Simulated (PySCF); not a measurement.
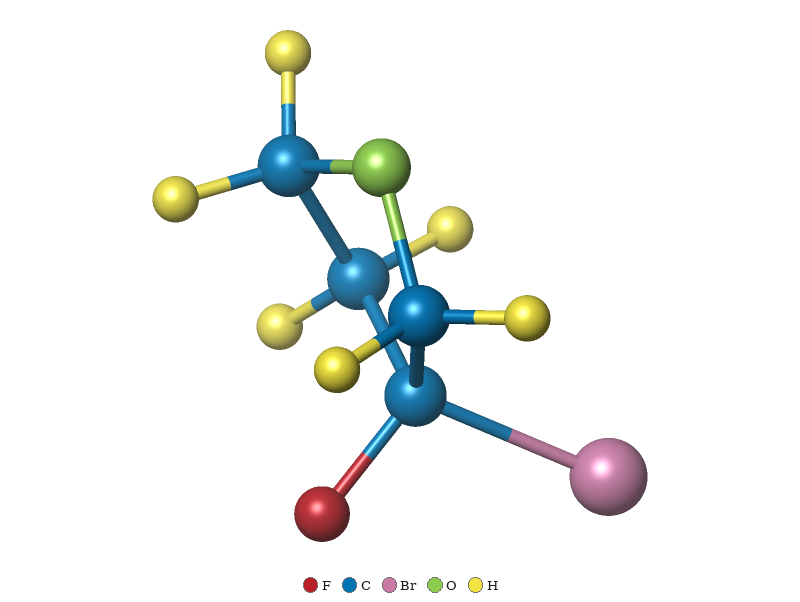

Rendered structure (ball-and-stick style).

The geometry was computed by an optimisation with GFN2-xTB. No frequency run is at hand to confirm it as a minimum.

Describe the molecule.

The molecule is C4H6BrFO. As SMILES it reads `F[C@@]1(Br)CCOC1`. Independent rings (smallest set): 1 of 5 members. Among its groups: ether, C–F bond, C–Br bond. This geometry has C1 symmetry. Coordination: 4 C tetrahedral; 1 O bent.

More results for the same structure follow; atom numbers are the same in all pictures, views and colours differ.

## Quadrupole coupling

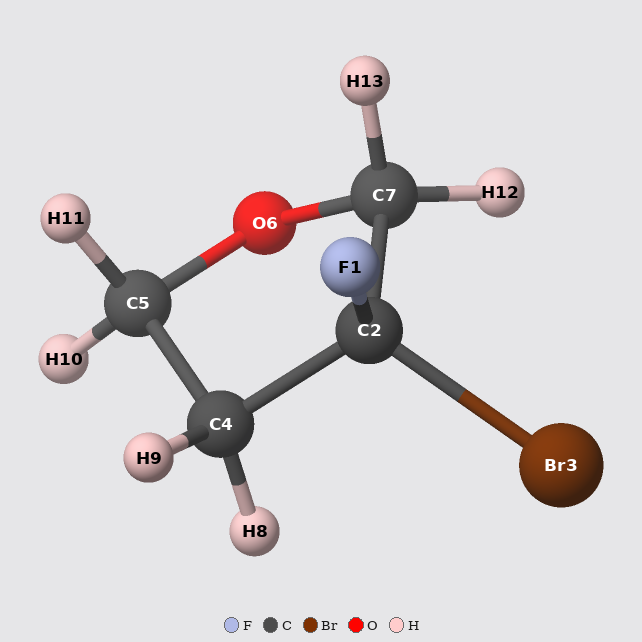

No frequency run is at hand to confirm it as a minimum. Electric field gradients from the ground-state density, B3LYP/pcJ-1 (pcSseg-1 on Br) (PySCF 2.14.0), non-relativistic apart from any core potentials.

Give the largest field-gradient component, the quadrupole coupling constant and the asymmetry for 79Br at Br3 (Q = 313 mb), 17O at O6 (Q = −25.6 mb).

| atom | V_zz (a.u.) | e²qQ/h (MHz) | η |
| --- | --- | --- | --- |
| Br3 | 7.782 | 572.4 | 0.02 |
| O6 | −2.029 | 12.21 | 0.95 |

## Electronic properties

No frequency run is at hand to confirm it as a minimum. Method: B3LYP/pcJ-1 (pcSseg-1 on Br), gas phase (PySCF 2.14.0).

> Give the HOMO energy (Kohn–Sham orbital) at this level.

−7.45 eV.

> What is the dipole moment?

1.61 D.

> What is the LUMO energy (Kohn–Sham orbital)?

−0.70 eV.

## Spin–spin coupling

No frequency run is at hand to confirm it as a minimum. Properties computed with B3LYP/pcJ-1 (pcSseg-1 on Br) indirect spin-spin coupling, non-relativistic, gas phase (PySCF 2.14.0). Isotopes: 13C, 19F, 1H, 17O.

Give the spin–spin coupling constants of these pairs, with the number of bonds between them: F1/C7, F1/H9, F1/O6, F1/H12, F1/H8.

```
   pair  bonds apart  J (Hz)
 F1, C7            2    27.1
 F1, H9            3    21.8
 F1, O6            3     5.1
F1, H12            3    15.7
 F1, H8            3    25.9
```

Density functionals are unreliable for couplings to fluorine, so those rows may be far off.

The geometry is semi-empirical. Around Br such bond lengths and angles can be off by a tenth of an ångström or more and by several degrees, and values that hang on the shape move with them.

Cost: the PySCF run behind this (13 atoms in its input) took 2 min of wall time on one thread of AMD EPYC, with a peak memory of 1.2 GiB. The host was shared with other jobs.
